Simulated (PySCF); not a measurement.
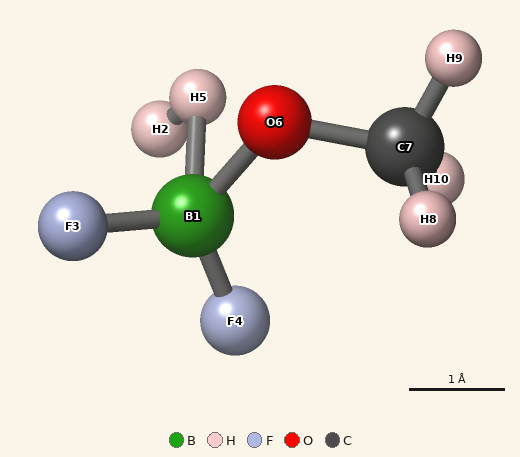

The starting structure (ball-and-stick view, seen at a tilt; atoms are numbered from 1 in the order of the input).

**Run report: CH5BF2O, geometry relaxation**

- system: CH5BF2O
- method: RKS PBE0-D4/def2-TZVP, density fitting (PySCF 2.14.0)

The geometry is a transition state displaced along its imaginary mode. The reaction was set up to form B1–O6 and H2–H5 and to break B1–H2 and H5–O6 (atoms counted from 1 in the order of the input); sticks are drawn by distance alone.

The input
```python
import json, numpy as np
from pyscf import gto, scf, dft, mp, cc
EV, BOHR = 27.211386245988, 0.529177210903
mol = gto.M(atom="""
B -0.700770 0.066174 -0.828314
H 0.469750 -0.166254 -1.855822
F -1.516717 0.942070 -1.556662
F -1.203173 -1.125557 -0.644833
H 0.662665 0.226380 -1.276755
O 0.160755 0.698329 0.127685
C 0.464448 -0.023017 1.280811
H -0.399493 -0.017428 1.944136
H 1.312266 0.467853 1.758172
H 0.750269 -1.068550 1.051682
""", basis="def2-tzvp", charge=0, spin=0, max_memory=8670, verbose=0)
def mean_field(mol, dm=None):
    mf = dft.RKS(mol, xc="pbe0").density_fit()
    mf.conv_tol = 1e-9; mf.grids.level = 4
    mf.kernel(dm0=dm)
    if not mf.converged: mf = mf.newton().run(mf.mo_coeff, mf.mo_occ)
    assert mf.converged
    return mf
def d4(mol):
    from pyscf.dispersion.dftd4 import DFTD4Dispersion
    real = gto.M(atom=[(mol.atom_pure_symbol(i), mol.atom_coord(i)) for i in range(10)], unit='B', charge=mol.charge, spin=None, basis='def2-svp', verbose=0)
    r = DFTD4Dispersion(real, xc="pbe0", atm=True).get_dispersion(grad=True); return r["energy"], r["gradient"]
def energy_and_gradient(mol, dm=None):
    mf = mean_field(mol, dm); e, g = d4(mol)
    return mf, (mf.e_tot + e) * EV, (mf.nuc_grad_method().kernel()[:10] + g) * EV / BOHR
out = {}
# rational-function steps on a BFGS-updated Hessian; the first Hessian (eV/A^2) comes from GFN2-xTB
H = np.load("h0.npy"); x = mol.atom_coords(unit="A").ravel(); dm = old = None; trust = 0.2; steps = []
for it in range(90):
    mol.set_geom_(x.reshape(-1, 3), unit="A"); mf, e, g = energy_and_gradient(mol, dm); g = g.ravel(); dm = mf.make_rdm1()
    print(f"relax step {it + 1}: E = {e:.6f} eV, largest force component {abs(g).max():.4f} eV/A", flush=True); steps.append([e, x.reshape(-1, 3).tolist(), (-g).reshape(-1, 3).tolist()])
    if abs(g).max() < 0.008: out['converged'] = True; break
    if old is not None:
        s, z = x - old[0], g - old[1]
        if s @ z > 1e-8: H = H + np.outer(z, z) / (s @ z) - np.outer(H @ s, H @ s) / (s @ H @ s)
        trust = max(0.03, trust / 2) if e > old[2] + 1e-4 else min(0.35, trust * 1.3)
    w, V = np.linalg.eigh(H); w = np.maximum(abs(w), 0.08); f = V.T @ g; M = np.diag(np.append(w, 0.0)); M[-1, :-1] = M[:-1, -1] = f
    dx = V @ (-f / (w - np.linalg.eigvalsh(M)[0])); big = np.linalg.norm(dx.reshape(-1, 3), axis=1).max(); dx *= min(1, trust / big)
    old = (x, g, e); x = x + dx
out.update(energy=e, forces=steps[-1][2], positions=steps[-1][1], steps=steps)
out['s2'] = mf.spin_square()[0]; out['nelec'] = mol.nelec
print(f"Total energy {out['energy']:.6f} eV, <S^2> {out['s2']:.4f}")
json.dump(out, open("out.json", "w"), default=float)
```

Run as:
```bash
OMP_NUM_THREADS=4 python run.py
```

Log
```
relax step 1: E = -9272.239469 eV, largest force component 3.2864 eV/A
relax step 2: E = -9273.016308 eV, largest force component 2.4235 eV/A
relax step 3: E = -9273.222767 eV, largest force component 3.8287 eV/A
relax step 4: E = -9273.438658 eV, largest force component 2.6859 eV/A
relax step 5: E = -9273.584210 eV, largest force component 1.9060 eV/A
relax step 6: E = -9273.678330 eV, largest force component 0.9079 eV/A
relax step 7: E = -9273.634203 eV, largest force component 1.4884 eV/A
relax step 8: E = -9273.724640 eV, largest force component 0.3453 eV/A
relax step 9: E = -9273.727915 eV, largest force component 0.5302 eV/A
relax step 10: E = -9273.739607 eV, largest force component 0.3169 eV/A
relax step 11: E = -9273.745714 eV, largest force component 0.2685 eV/A
relax step 12: E = -9273.751284 eV, largest force component 0.0647 eV/A
relax step 13: E = -9273.753780 eV, largest force component 0.0342 eV/A
relax step 14: E = -9273.755332 eV, largest force component 0.0604 eV/A
relax step 15: E = -9273.756116 eV, largest force component 0.0247 eV/A
relax step 16: E = -9273.756336 eV, largest force component 0.0239 eV/A
relax step 17: E = -9273.756451 eV, largest force component 0.0092 eV/A
relax step 18: E = -9273.756567 eV, largest force component 0.0075 eV/A
```

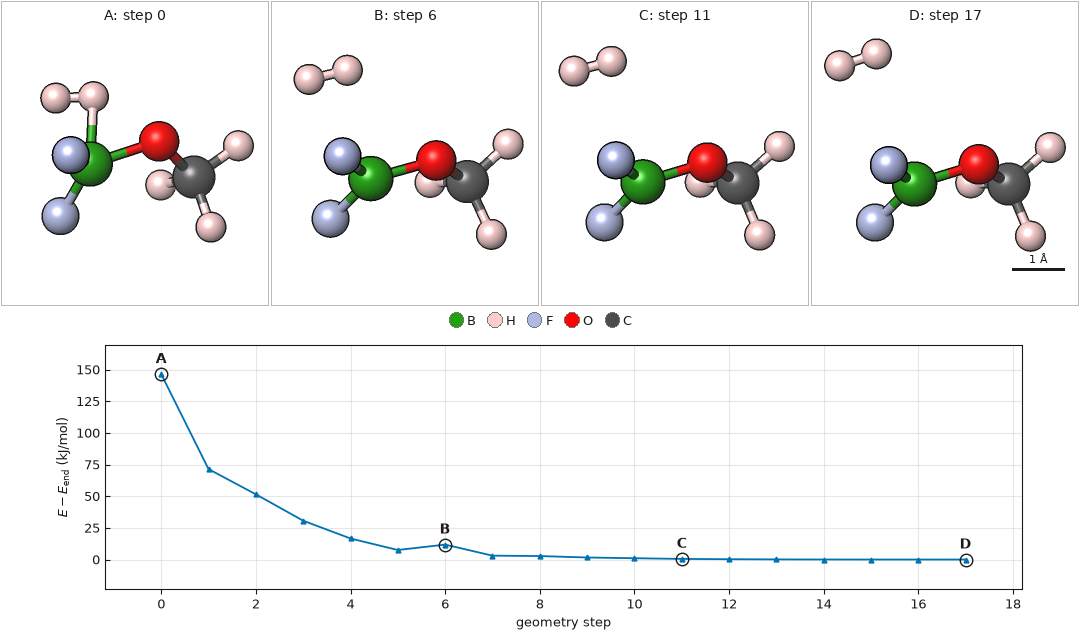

Frames of the relaxation (ball-and-stick view, seen at a tilt) above the curves, on which the letters mark them (the first geometry is step 0 here and step 1 in the log).

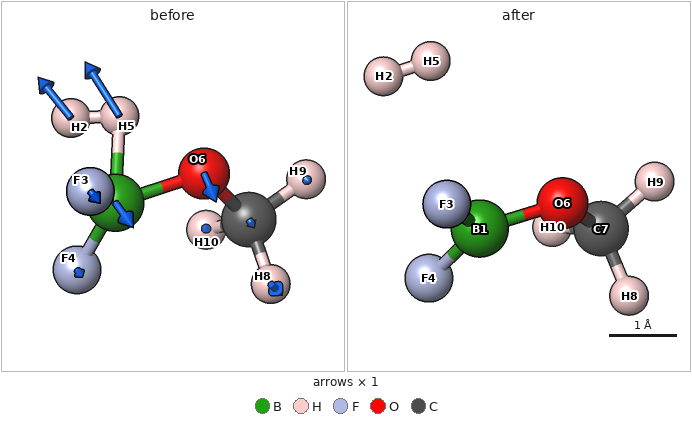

Before (left) and after (right) the relaxation, at one scale (ball-and-stick view, seen at a tilt). The blue arrows give the displacements, at true length. Over 17 geometry steps the energy falls by 146.4 kJ/mol. Largest force component: 3.3 eV/Å at the start, 0.0075 eV/Å at the end. H5 moves most after the best rigid fit: 1.07 Å. By element the largest moves are H 1.07 Å, B 0.56 Å, O 0.55 Å, F 0.27 Å, C 0.17 Å. Among the contacts that change: B1–H5 1.444 → 2.944 Å, B1–O6 1.434 → 1.339 Å, B1–F3 1.401 → 1.320 Å, O6–C7 1.394 → 1.418 Å. Among the angles that change: F3–B1–O6 114.9° → 119.4°, B1–O6–C7 117.0° → 121.4°, F3–B1–F4 114.8° → 118.0°. (Atoms are counted from 1 in the order of the input.)

```
Total energy -9273.756567 eV, <S^2> 0.0000
```

Trajectory as extended XYZ (Å, eV, eV/Å), 18 frames, from step=1 to step=18
```
10
Properties=species:S:1:pos:R:3:forces:R:3 step=1 energy=-9272.23947
B    -0.7008    0.0662   -0.8283   -1.5254   3.2864   0.3937
H     0.4698   -0.1663   -1.8558   -0.3851  -1.4110  -2.5688
F    -1.5167    0.9421   -1.5567    1.4951  -1.2905   0.8440
F    -1.2032   -1.1256   -0.6448    0.1091  -1.0009   0.0746
H     0.6627    0.2264   -1.2768    1.5449   0.6448   0.3882
O     0.1608    0.6983    0.1277   -1.4706   0.1398  -0.0710
C     0.4644   -0.0230    1.2808    0.3589  -0.5014   0.3652
H    -0.3995   -0.0174    1.9441    0.0502  -0.1549   0.2744
H     1.3123    0.4679    1.7582   -0.0467  -0.0215   0.1432
H     0.7503   -1.0686    1.0517   -0.1299   0.3101   0.1564
10
Properties=species:S:1:pos:R:3:forces:R:3 step=2 energy=-9273.01631
B    -0.7872    0.1583   -0.6956   -2.4235  -0.3914  -1.4727
H     0.5192   -0.2019   -1.9517   -0.4056  -1.3802  -2.3606
F    -1.4870    0.9401   -1.5333    0.3706  -0.1479   0.2492
F    -1.1728   -1.1217   -0.6698    0.1660   0.0153   0.2220
H     0.7860    0.1601   -1.4196    1.4735   0.9011   0.8335
O     0.0250    0.7063    0.1701    0.8204   1.0511   2.1112
C     0.4509   -0.0268    1.3000   -0.0058  -0.1280   0.2336
H    -0.3815   -0.0433    2.0046    0.1682  -0.1742   0.2479
H     1.3037    0.4860    1.7444   -0.0605   0.0441  -0.0267
H     0.7439   -1.0569    1.0511   -0.1042   0.2097  -0.0376
10
Properties=species:S:1:pos:R:3:forces:R:3 step=3 energy=-9273.22277
B    -0.9301    0.2489   -0.6743    2.8057  -2.7389   3.8287
H     0.4967   -0.2809   -2.0508    1.3438   0.6092   0.6939
F    -1.4775    0.9548   -1.5422   -1.8390   2.1589  -2.4546
F    -1.1854   -1.0845   -0.6021   -0.2879   0.9243  -0.1132
H     0.9527    0.1006   -1.5122   -0.7337  -0.8650  -1.4262
O    -0.0406    0.7882    0.2463   -0.8771  -0.5098  -0.1628
C     0.4563   -0.0351    1.3122   -0.6539   0.4469   0.0582
H    -0.3239   -0.0985    2.0855    0.2702  -0.1128  -0.0950
H     1.3308    0.4491    1.7459   -0.0107   0.0936  -0.1430
H     0.7200   -1.0427    0.9917   -0.0181  -0.0056  -0.1871
10
Properties=species:S:1:pos:R:3:forces:R:3 step=4 energy=-9273.43866
B    -0.9779    0.2282   -0.5834    0.1005   1.7732  -2.5303
H     0.6513   -0.3556   -2.1619    0.7778   0.4108   0.5383
F    -1.4044    1.0003   -1.6930    0.6211  -1.5331   2.6859
F    -1.3099   -1.0411   -0.5764   -0.4474  -0.2765   0.1056
H     1.1057    0.0132   -1.6500   -0.4772  -0.5508  -0.7944
O    -0.1363    0.7718    0.3079   -0.3255  -0.1075   0.2775
C     0.4104   -0.0142    1.3726   -0.3870   0.3746   0.2689
H    -0.3229   -0.0994    2.1939    0.2614   0.0348  -0.3021
H     1.2945    0.5109    1.7452   -0.1383  -0.0637  -0.1109
H     0.6874   -1.0142    1.0444    0.0140  -0.0622  -0.1388
10
Properties=species:S:1:pos:R:3:forces:R:3 step=5 energy=-9273.58421
B    -0.9434    0.2018   -0.5668   -1.5281   0.1781  -1.5079
H     0.7649   -0.2727   -2.2360   -0.9365  -1.2318  -1.9060
F    -1.5474    0.9804   -1.4673    0.2281  -0.0758   0.1815
F    -1.2699   -1.0769   -0.6166    0.1237  -0.4487   0.2365
H     1.0539    0.0688   -1.7099    1.1362   1.1737   1.7148
O    -0.1520    0.7547    0.3156    0.7783   0.3265   1.2897
C     0.4061   -0.0198    1.3683    0.2464  -0.2674  -0.1166
H    -0.3313   -0.1911    2.1636    0.1399   0.0971  -0.1644
H     1.2517    0.5500    1.7539   -0.0567  -0.0919   0.1086
H     0.7642   -0.9955    0.9940   -0.1311   0.3411   0.1631
10
Properties=species:S:1:pos:R:3:forces:R:3 step=6 energy=-9273.67833
B    -0.9342    0.2202   -0.6239    0.2077   0.1245   0.9079
H     0.7893   -0.3624   -2.2394    0.0665  -0.0657  -0.1053
F    -1.4713    0.9986   -1.5209   -0.2471   0.4581  -0.6358
F    -1.2961   -1.0488   -0.6001   -0.0297  -0.4221  -0.0175
H     1.1307    0.0055   -1.6876    0.1075  -0.0058  -0.0720
O    -0.1176    0.7577    0.3040   -0.2891   0.1959  -0.3671
C     0.3741   -0.0028    1.3799    0.2769   0.0054  -0.2058
H    -0.3786   -0.0954    2.1437   -0.3687  -0.0637   0.4320
H     1.2310    0.5243    1.7867    0.1407   0.0202   0.0690
H     0.6699   -0.9943    1.0533    0.1353  -0.2466  -0.0046
10
Properties=species:S:1:pos:R:3:forces:R:3 step=7 energy=-9273.63420
B    -1.0291    0.2215   -0.5807    0.0546  -1.2297  -0.1168
H     0.7945   -0.2369   -2.2582    0.4497   0.3155   0.4950
F    -1.5849    0.9787   -1.5115    0.0049  -0.1173   0.2695
F    -1.2409   -1.1285   -0.6607    0.1663   1.4884   0.1783
H     1.1815    0.1176   -1.6962   -0.3159  -0.3442  -0.6153
O    -0.2706    0.7822    0.3779    0.3003  -0.8185   0.5974
C     0.4031   -0.0351    1.3755   -0.7188   0.1994   0.2307
H    -0.2868   -0.2307    2.2409    0.5611   0.1879  -0.8335
H     1.2689    0.5284    1.7376   -0.2337   0.0389  -0.1292
H     0.7601   -0.9944    0.9737   -0.2684   0.2801  -0.0762
10
Properties=species:S:1:pos:R:3:forces:R:3 step=8 energy=-9273.72464
B    -1.0039    0.2479   -0.5670    0.1029   0.1819  -0.3453
H     0.8261   -0.3441   -2.2989    0.1063   0.0154   0.0266
F    -1.5028    1.0358   -1.5100   -0.0083  -0.1610   0.2371
F    -1.3267   -1.0341   -0.5763   -0.2275  -0.2336  -0.0340
H     1.2003    0.0115   -1.7557    0.0000  -0.0592  -0.1313
O    -0.1682    0.7581    0.3394    0.0596   0.2914   0.2670
C     0.3824   -0.0252    1.3840   -0.0711   0.0100  -0.0157
H    -0.3474   -0.1444    2.1881    0.0164  -0.0291   0.0019
H     1.2492    0.5083    1.7708    0.0151  -0.0052  -0.0160
H     0.6869   -1.0101    1.0251    0.0072  -0.0113   0.0088
10
Properties=species:S:1:pos:R:3:forces:R:3 step=9 energy=-9273.72791
B    -0.9641    0.2252   -0.6090   -0.0381  -0.0465   0.1785
H     0.9514   -0.3413   -2.2774   -0.0922  -0.1727  -0.2492
F    -1.4684    0.9781   -1.5661    0.0348   0.1645  -0.0038
F    -1.2743   -1.0702   -0.6408    0.1495   0.1470   0.1430
H     1.2792    0.0240   -1.7254    0.1858   0.1429   0.1772
O    -0.2081    0.7832    0.3586   -0.3981  -0.1223  -0.5302
C     0.3149   -0.0058    1.4039    0.1812  -0.0729   0.0611
H    -0.4366   -0.1573    2.1736   -0.1287  -0.0311   0.1624
H     1.1523    0.5434    1.8269    0.0841  -0.0256   0.0701
H     0.6556   -0.9804    1.0471    0.0235   0.0157  -0.0090
10
Properties=species:S:1:pos:R:3:forces:R:3 step=10 energy=-9273.73961
B    -1.0025    0.2372   -0.5861   -0.0521   0.1126   0.1850
H     0.9404   -0.3918   -2.2978    0.0490  -0.0087   0.0003
F    -1.4894    1.0090   -1.5302   -0.1572   0.1945  -0.3169
F    -1.3443   -1.0407   -0.5904    0.0169  -0.2476   0.0149
H     1.3082   -0.0238   -1.7609    0.0118  -0.0194  -0.0555
O    -0.2265    0.7873    0.3542    0.2143  -0.1064   0.2555
C     0.3415   -0.0013    1.3910   -0.0584   0.0950   0.0702
H    -0.3750   -0.1262    2.2087    0.0371   0.0148  -0.0667
H     1.2193    0.5249    1.7688   -0.0582   0.0082  -0.0496
H     0.6421   -0.9852    1.0297   -0.0022  -0.0447  -0.0375
10
Properties=species:S:1:pos:R:3:forces:R:3 step=11 energy=-9273.74571
B    -1.0169    0.2762   -0.5723    0.0969  -0.0736  -0.2685
H     0.9919   -0.4085   -2.3350    0.0699   0.0271   0.0553
F    -1.4636    1.0653   -1.5382   -0.0328  -0.1632   0.2150
F    -1.3488   -1.0114   -0.5972   -0.1028   0.1121  -0.0442
H     1.3685   -0.0470   -1.7975   -0.0279  -0.0461  -0.0903
O    -0.2209    0.7837    0.3734    0.0284   0.1463   0.1579
C     0.3195   -0.0226    1.4068   -0.0457  -0.1067  -0.0419
H    -0.4129   -0.1610    2.2054   -0.0057   0.0005  -0.0178
H     1.1858    0.4978    1.8089    0.0425   0.0293   0.0017
H     0.6257   -1.0030    1.0291   -0.0231   0.0724   0.0325
10
Properties=species:S:1:pos:R:3:forces:R:3 step=12 energy=-9273.75128
B    -1.0119    0.2624   -0.5814    0.0223  -0.0647  -0.0495
H     1.0334   -0.4266   -2.3369    0.0219  -0.0112  -0.0005
F    -1.4690    1.0371   -1.5478   -0.0335   0.0004   0.0422
F    -1.3436   -1.0244   -0.6026   -0.0162   0.0319  -0.0071
H     1.4018   -0.0570   -1.8024    0.0110  -0.0039  -0.0254
O    -0.2380    0.7888    0.3754   -0.0044   0.0489   0.0285
C     0.3045   -0.0109    1.4122    0.0133   0.0005   0.0080
H    -0.4287   -0.1518    2.2090   -0.0117   0.0122   0.0013
H     1.1686    0.5183    1.8118   -0.0046  -0.0072   0.0089
H     0.6176   -0.9885    1.0412    0.0022  -0.0092  -0.0063
10
Properties=species:S:1:pos:R:3:forces:R:3 step=13 energy=-9273.75378
B    -1.0142    0.2619   -0.5823   -0.0126  -0.0185   0.0316
H     1.0890   -0.4610   -2.3512    0.0088  -0.0138  -0.0029
F    -1.4677    1.0376   -1.5479   -0.0322   0.0342  -0.0228
F    -1.3504   -1.0234   -0.6077    0.0308   0.0226   0.0072
H     1.4583   -0.0850   -1.8222    0.0097   0.0040  -0.0105
O    -0.2522    0.7931    0.3833   -0.0034  -0.0206  -0.0232
C     0.2866   -0.0096    1.4200    0.0179  -0.0091  -0.0085
H    -0.4487   -0.1488    2.2143   -0.0232   0.0015   0.0146
H     1.1514    0.5151    1.8235    0.0034   0.0032   0.0032
H     0.5975   -0.9872    1.0462    0.0010  -0.0059   0.0111
10
Properties=species:S:1:pos:R:3:forces:R:3 step=14 energy=-9273.75533
B    -1.0228    0.2607   -0.5777   -0.0029  -0.0411   0.0384
H     1.1407   -0.5076   -2.3768   -0.0005  -0.0141  -0.0028
F    -1.4774    1.0340   -1.5436   -0.0371   0.0604  -0.0499
F    -1.3554   -1.0251   -0.6030    0.0216  -0.0049   0.0064
H     1.5125   -0.1217   -1.8570    0.0072   0.0091  -0.0008
O    -0.2612    0.7923    0.3871   -0.0040   0.0019  -0.0270
C     0.2727   -0.0069    1.4284    0.0260   0.0386   0.0357
H    -0.4674   -0.1463    2.2189   -0.0075   0.0129   0.0068
H     1.1346    0.5223    1.8340   -0.0191  -0.0188   0.0080
H     0.5873   -0.9839    1.0605    0.0166  -0.0464  -0.0147
10
Properties=species:S:1:pos:R:3:forces:R:3 step=15 energy=-9273.75612
B    -1.0274    0.2656   -0.5736   -0.0038  -0.0019   0.0247
H     1.1763   -0.5410   -2.3967    0.0008  -0.0074   0.0062
F    -1.4841    1.0458   -1.5347   -0.0139   0.0142  -0.0131
F    -1.3600   -1.0199   -0.6032    0.0113  -0.0030  -0.0094
H     1.5510   -0.1487   -1.8835   -0.0008   0.0051  -0.0044
O    -0.2626    0.7914    0.3920    0.0059  -0.0021  -0.0167
C     0.2631   -0.0125    1.4348    0.0053  -0.0181  -0.0132
H    -0.4831   -0.1509    2.2196   -0.0116  -0.0008   0.0085
H     1.1225    0.5117    1.8494    0.0099   0.0051   0.0043
H     0.5779   -0.9905    1.0646   -0.0030   0.0066   0.0126
10
Properties=species:S:1:pos:R:3:forces:R:3 step=16 energy=-9273.75634
B    -1.0308    0.2630   -0.5715   -0.0013  -0.0229  -0.0145
H     1.1884   -0.5607   -2.4061    0.0039  -0.0025   0.0124
F    -1.4924    1.0463   -1.5282   -0.0111   0.0025  -0.0015
F    -1.3598   -1.0238   -0.6066    0.0119   0.0239   0.0024
H     1.5648   -0.1624   -1.8986   -0.0060   0.0012  -0.0091
O    -0.2613    0.7868    0.3909    0.0035   0.0108   0.0035
C     0.2609   -0.0138    1.4379    0.0074   0.0063  -0.0012
H    -0.4871   -0.1461    2.2219   -0.0099  -0.0024   0.0110
H     1.1215    0.5099    1.8521   -0.0024   0.0004  -0.0043
H     0.5734   -0.9936    1.0730    0.0043  -0.0193   0.0008
10
Properties=species:S:1:pos:R:3:forces:R:3 step=17 energy=-9273.75645
B    -1.0303    0.2597   -0.5720    0.0034  -0.0043  -0.0018
H     1.1910   -0.5716   -2.4087    0.0012  -0.0049   0.0091
F    -1.4991    1.0425   -1.5260    0.0004  -0.0049   0.0061
F    -1.3544   -1.0280   -0.6064    0.0015   0.0062  -0.0070
H     1.5665   -0.1684   -1.9045   -0.0037   0.0040  -0.0056
O    -0.2593    0.7843    0.3891   -0.0036   0.0033  -0.0015
C     0.2608   -0.0161    1.4376   -0.0008   0.0049   0.0092
H    -0.4890   -0.1474    2.2208    0.0033   0.0018  -0.0031
H     1.1206    0.5081    1.8526   -0.0018  -0.0025  -0.0024
H     0.5737   -0.9971    1.0752    0.0004  -0.0058  -0.0037
10
Properties=species:S:1:pos:R:3:forces:R:3 step=18 energy=-9273.75657
B    -1.0287    0.2533   -0.5747   -0.0014  -0.0040   0.0025
H     1.1885   -0.5783   -2.4044    0.0007  -0.0060   0.0075
F    -1.5037    1.0360   -1.5257    0.0054  -0.0032   0.0038
F    -1.3476   -1.0356   -0.6111    0.0032   0.0058  -0.0052
H     1.5634   -0.1699   -1.9041   -0.0026   0.0050  -0.0046
O    -0.2583    0.7795    0.3861   -0.0021  -0.0024   0.0048
C     0.2623   -0.0193    1.4360   -0.0002   0.0052   0.0014
H    -0.4859   -0.1435    2.2221    0.0052  -0.0004  -0.0035
H     1.1260    0.5023    1.8464   -0.0047  -0.0016  -0.0057
H     0.5695   -1.0034    1.0765   -0.0031  -0.0003  -0.0015
```

Summary

```tsv
quantity	value
outcome	converged
total energy	−9273.7566 eV
largest force (length of the vector) at the end	0.010 eV/Å
hardware	4 threads of AMD EPYC, 180 GiB of memory available, shared host
wall time	11 min (CPU time 24 min)
peak memory	1.7 GiB
```
